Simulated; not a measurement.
# CoSn3: magnetic states, part 2 of 2

This session on CoSn3 sets out to find which magnetic order is lowest.

DFT PBEsol, scalar-relativistic, plane waves, PAW for the base; runs at other levels say so in their headings and inputs. Earlier steps stand in the parts before.

## 5. Which state is lowest with r2SCAN

All runs keep the base geometry. A propagation vector, in units of the reciprocal vectors, doubles the cell. Energies are extrapolated to zero smearing. Site moments are spin moments in atom-centred spheres that scale with the neighbour distance.

```
                                                          start                    ends  energy above the lowest (meV/atom)   site moments (μB)  gap on the mesh (eV)  pressure (GPa)  CPU time
antiferromagnetic, doubled cell, propagation vector (0, 0, 1/2)       antiferromagnetic                                0.00  Co +1.96, Co -1.96                 metal             4.1     4 min
                                                  ferromagnetic           ferromagnetic                                16.8            Co +1.91                 metal             4.2      83 s
                                                        no spin  non-magnetic (imposed)                                 129                none                 metal             0.3      25 s
```

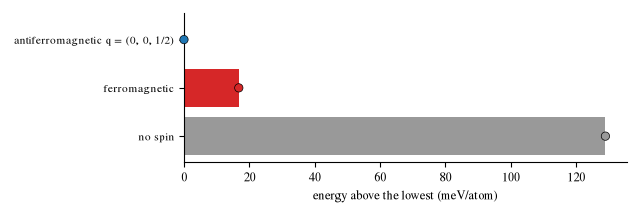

Energy of the state reached from each start; grey ends non-magnetic, red ferromagnetic, blue antiferromagnetic, green ferrimagnetic.

## 6. Summary of results

What follows sums up all 2 parts.

```
                quantity                                                    value
lowest state with r2SCAN  antiferromagnetic; moments Co +1.96, Co -1.96 μB; metal
```

In words: Lowest with r2SCAN: the antiferromagnetic state (site moments Co +1.96, Co -1.96 μB); the best ferromagnetic state lies 16.8 meV/atom higher. Only these starts were tried, so a lower state is not ruled out. The magnetic state reached may not be the lowest one. Some metallic runs here have no spin polarisation while others do; where cell and settings agree, the difference is what magnetism gains.

Wall time of the runs, where recorded: r2SCAN single point (3 runs, 4 to 8 atoms), 25 s to 4 min each on one thread of AMD EPYC 7R43 (Zen 3); PBEsol cell relaxation (4 atoms), 98 s on one thread of Intel Xeon Platinum 8375C (Ice Lake). Launch command: `dft run input.yaml --threads 1 --pin off --max-ram 2560MiB --backend cpu --events-out ev --progress --plain --runs-dir out`. The times give a sense of scale, and aren't a controlled comparison. The hosts were shared, and the program was a development build.
